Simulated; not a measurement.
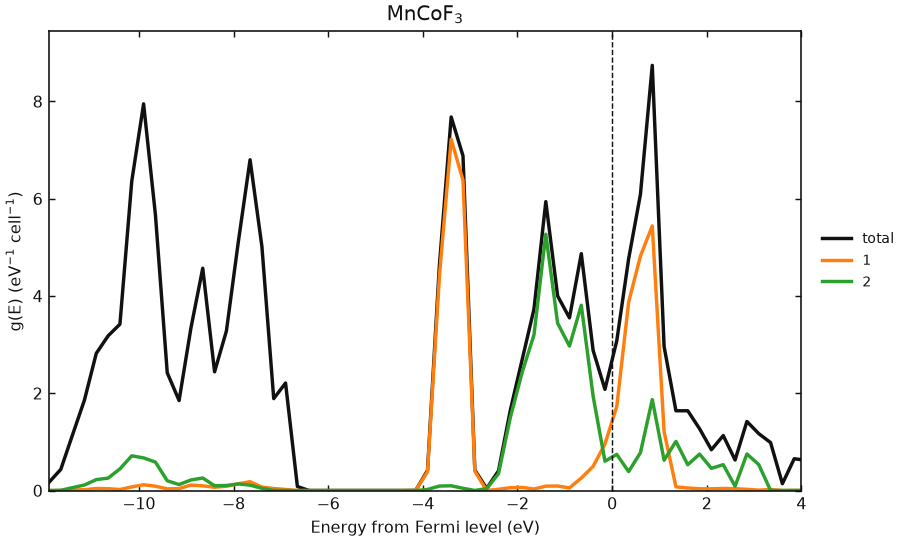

Density of states. Energies are counted from the Fermi level. The partial curves are projected on Löwdin-orthogonalised atomic shells.

System: MnCoF$_{3}$, space group Pm-3m (No. 221), 5 atoms in the cell.

Method: DFT with PBE, PAW plane waves, 5×5×5 k mesh, cold smearing of 0.16 eV.

Question: Assign each number in the legend. The candidates: Co 3d, Mn 3d.

Answer: 1 is Mn 3d; 2 is Co 3d.

Question: What is the density of states at the Fermi level?

Answer: It is a metal. The density of states at the Fermi level isn't well fixed here: it changes fast, and within 0.3 eV it runs from 2.1 to 4.4 per eV and cell.

The run is magnetic, with a net spin moment of 6.1 μB a cell, so time reversal doesn't pair the spinor levels. The structure was built from a prototype or by substitution, so it need not be a known phase. Some starting moments didn't survive the run. The cell is at 48 GPa in this functional.

Timing: the run behind this (5 atoms in its input) took 36 s of wall time on 2 threads (processor not recorded). The program was a development build.
